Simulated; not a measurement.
The system is LiZrAgN2 (built on the sites of a database entry of Li2ZrN2), space group P3m1.

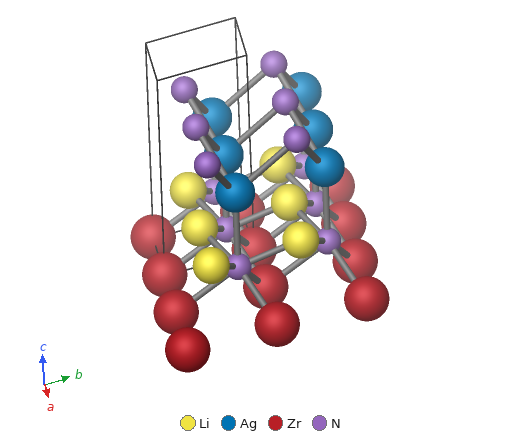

The structure (lithium yellow, silver blue, zirconium red, nitrogen purple). Bonds to atoms that aren't drawn are left out. 3×2×1 cells are drawn. Some periodic images of atoms are drawn too.

The structure is trigonal, space group P3m1 (No. 156). Conventional cell: a = 3.303 Å, b = 3.303 Å, c = 6.218 Å, α = 90.00°, β = 90.00°, γ = 120.00°. Li has 3 N at 2.03 Å nearest. Nearest to Ag lie 4 N at 2.35 to 2.46 Å. Nearest to Zr lie 6 N at 2.16 to 2.31 Å. Nearest to N lie 3 Zr at 2.16 Å and 3 Ag at 2.46 Å. Nearest to N lie 3 Li at 2.03 Å and 3 Zr at 2.31 Å and 1 Ag at 2.35 Å. Farther neighbours and most contacts between anions are not listed.

```
Li Ag Zr N
1.0
     3.30319    0.00000    0.00000
    -1.65159    2.86065    0.00000
     0.00000    0.00000    6.21776
Li Ag Zr N
1 1 1 2
Direct
  0.66667 0.33333 0.33120
  0.33333 0.66667 0.59660
  0.00000 0.00000 0.00770
  0.66667 0.33333 0.84613
  0.33333 0.66667 0.21838
```

Method: DFT PBE+D3(BJ), scalar-relativistic, plane waves, PAW. Settings: cutoff 420 eV, 9×9×4 k-mesh, fixed occupations. With the field response the log warns that the k mesh is coarse for the force constants too, so the frequencies may not be converged. In the phonons the program treats the change of the C6 weights of the dispersion term with coordination only in part. The starting cell was built on a prototype and not taken from a measurement, so the phase need not exist.

Give the high-frequency dielectric tensor at this level of theory.

With one main axis (trigonal system), two principal values must be equal and the third, along that axis, is free. The principal values of the high-frequency dielectric tensor are 9.83, 9.83 and 11.39.

High-frequency dielectric tensor:

```
 9.83  0.00  0.00
 0.00  9.83  0.00
 0.00  0.00 11.39
```

Run time: 13 min on 8 threads of Arm Neoverse V2, shared host (DFPT phonons and Raman tensors, PBE+D3(BJ), LiZrAgN2, 5 atoms, k-mesh 9×9×4, cutoff 420 eV).

[Logs are printed without paths, hosts, clocks, repeated set-up lines and the standing remarks that a program may print on its own settings, such as how far it seeks lower states.]

[Hosts, paths, dates, database ids (printed as entryN), source tags and the programs' standing remarks are cut or masked in the printed files.]
